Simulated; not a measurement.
## Electronic structure of H₂O···H₃Si (doublet) in real space

```csv
atom,x (Å),y (Å),z (Å)
H,-0.3647,-1.9610,0.5987
O,-0.8236,-1.1694,0.9052
Si,0.6094,0.7408,-0.5843
H,-1.6420,-1.1678,0.3940
H,1.5013,0.5838,0.6021
H,-0.6292,1.5043,-0.2449
H,1.3487,1.4693,-1.6706
```

Computed with an electronic-structure code, UKS PBE0-D4/def2-SVP.

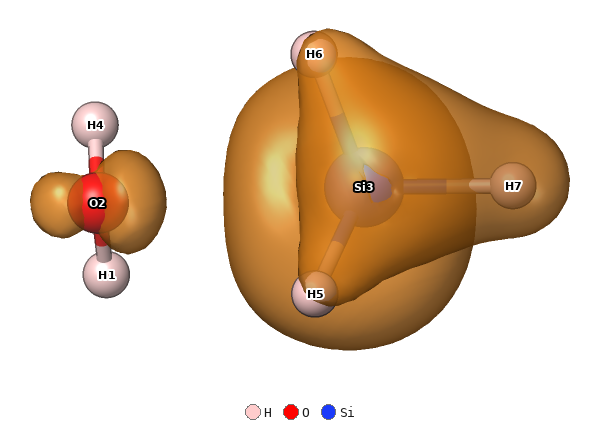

Figure 1. Isosurfaces of the spin density at +0.015 (orange) and −0.015 e/Å³ (purple), seen at a tilt.

Where is the unpaired spin?

The unpaired spin (1 electron) lies mostly on Si3 (about 0.8), in electrons by Hirshfeld's partition.

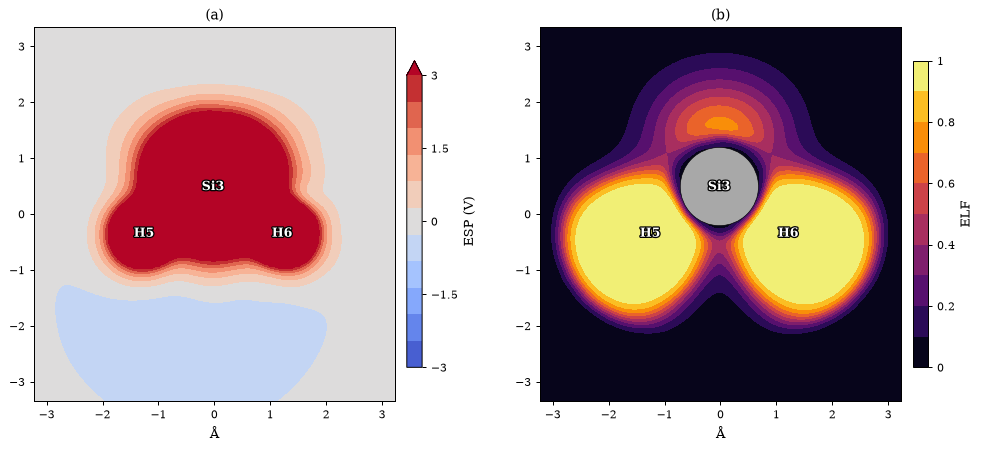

Figure 2. (a) molecular electrostatic potential; (b) electron localisation function on the plane of atoms H5, Si3 and H6. Grey discs cover the atomic cores in the ELF map.

What do the fields say about this system?

The section cuts through Si and H sites.
Si–H (1.49 Å): the ELF climbs to about 1 towards the hydrogen, as it does in any bond to H.
Outside the dense part of the complex the potential is most negative (−0.5 V) near H5.

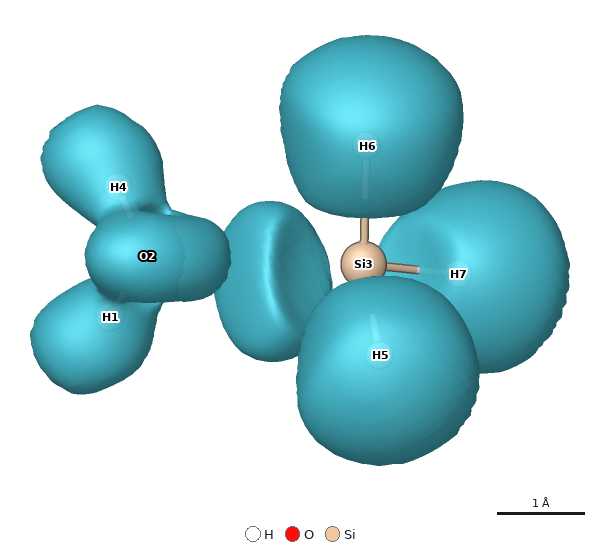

Figure 3. Isosurface of the ELF at 0.8 (cyan), seen at a tilt. Only the valence region is drawn (cores and ρ < 0.01 e/Å³ removed).

What do the ELF domains correspond to?

The ELF exceeds this value in three regions around hydrogen nuclei, one lobe on Si, pointing away from the bonds (non-bonding electrons) and one joined region spread over several atoms (H, O), in which their bonds and any lone pairs are merged.


Si3···O2 (2.81 Å): the ELF is about 0.10 at the midpoint. O–H (0.96 Å): the ELF climbs to about 1 towards the hydrogen; an ordinary covalent bond to hydrogen.

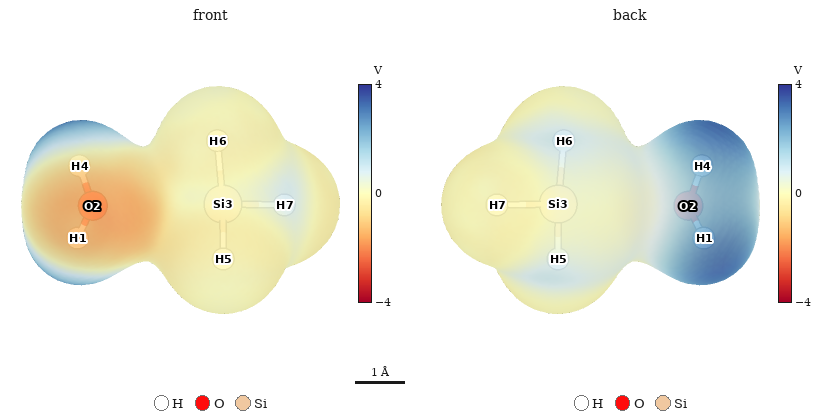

Figure 4. The molecular electrostatic potential painted on the density surface at 0.004 e/bohr³, seen from the front and from behind; the colour scale runs from red (negative) to blue (positive).

Describe the electrostatic potential map.

The most negative region (about −1.7 V) lies over O2, the most positive (about +3.3 V) over H1 and H4. O2 is a likely acceptor of a hydrogen bond.

Cost: the PBE0-D4/def2-SVP relaxation behind this (7 atoms in its input) needed 36 s of wall time on one thread of Intel Xeon 6975P-C (Granite Rapids), with a peak memory of 0.15 GiB. Launch command: `dft run input.yaml --threads 1 --pin off --max-ram 2048MiB --backend cpu --events-out ev --progress --plain --runs-dir out`. The host was shared, so the time is rough. The program was a development build.
